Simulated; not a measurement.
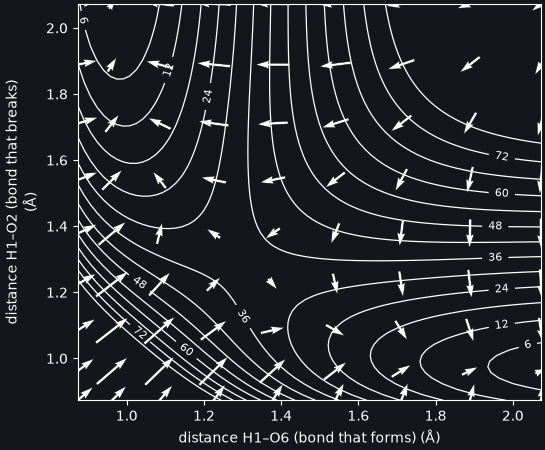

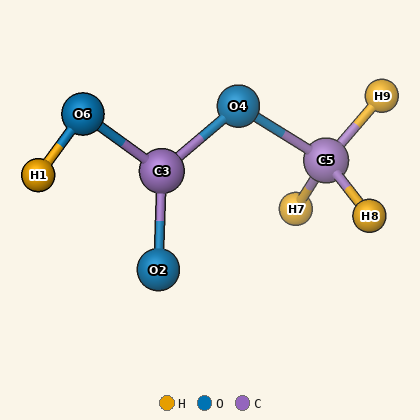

Energy landscape of the reacting system C₂H₄O₃ (one molecule; an intramolecular 1,3-shift). 
- First axis: distance H1–O6 (bond that forms). Second axis: distance H1–O2 (bond that breaks).
- Relaxed at each point: all other coordinates.
- The scan uses a 9 × 9 grid.
- Points are written as (first, second).
- All energies are given in kcal/mol relative to the lowest grid point.
- The reference is spin-restricted, so regions where a bond is pulled apart into radicals lie too high.
- Theory: RKS PBE0-D4/def2-SVP.

Drawn: contour lines labelled in kcal/mol (none above 78), arrows along the force (downhill), their lengths compressed. Between grid points the surface is interpolated. The second picture is the structure at the lowest point.

Summarise what can be read from the map.

The lowest grid point is at (0.962 Å, 2.073 Å). It lies at the edge of the scanned range, so the true minimum may lie outside. The highest grid point, (0.873 Å, 0.873 Å), lies 222 kcal/mol above the lowest. On the interpolated surface the lowest path from the side where the first distance is long, (2.073 Å, 0.962 Å), to the side where the second distance is long, (0.962 Å, 2.073 Å), has its top at about (1.29 Å, 1.29 Å), about 31 kcal/mol above the start and 34 kcal/mol above the end.

The values on the grid:

```tsv
second ↓, first →	0.873	0.962	1.085	1.225	1.378	1.540	1.711	1.889	2.073
2.073	7	0	6	22	43	63	82	97	109
1.889	12	5	9	24	43	62	78	90	98
1.711	21	12	15	27	42	58	70	79	84
1.540	35	23	22	30	40	51	59	63	66
1.378	54	38	31	32	37	41	44	45	45
1.225	81	59	43	36	33	31	29	27	25
1.085	118	87	61	44	32	24	17	12	9
0.962	168	126	88	60	39	25	15	8	3
0.873	222	169	119	82	56	37	24	15	10
```

Each point was launched as `dft run input.yaml --threads 1 --pin off --max-ram 2560MiB --backend cpu --events-out ev --progress --plain --runs-dir out`. The whole map (81 points run) took 19 min on 1 thread of Arm Neoverse V2, on a shared host.
